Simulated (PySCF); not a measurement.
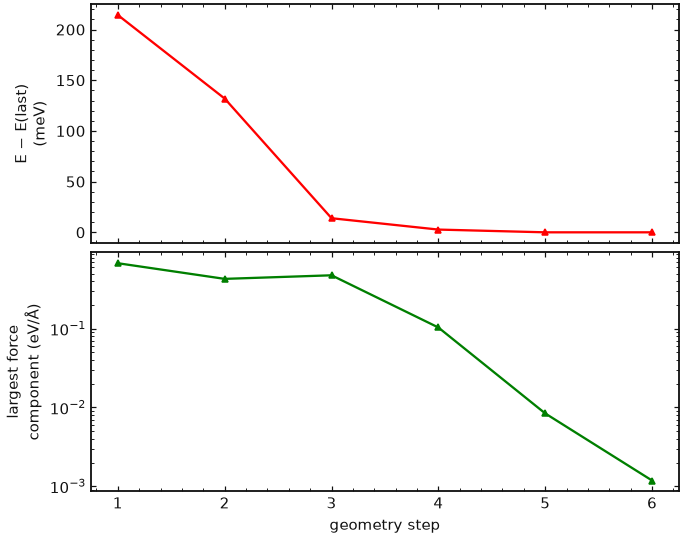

History of a geometry optimisation. The start has point group C2v, which is kept. A held symmetry can leave a saddle point.

The run: OsS2- molecule (charge −1), multiplicity 6, by PySCF, UKS-based PBE0, Os def2-SVPD with ECP60, S def2-SVPD; non-relativistic Hamiltonian with scalar-relativistic core potentials; density fitting.

Q: How did it end, and what did it gain?

A: The optimisation met its thresholds at geometry 6, counting the start as the first. The energy fell by about 210 meV from the first step to the last. The largest force component goes from about 0.68 eV/Å at the start to 1.2 × 10⁻³ eV/Å at the end.

The PySCF run behind this (3 atoms in its input) took 9.6 s of wall time on 4 threads (processor not recorded).
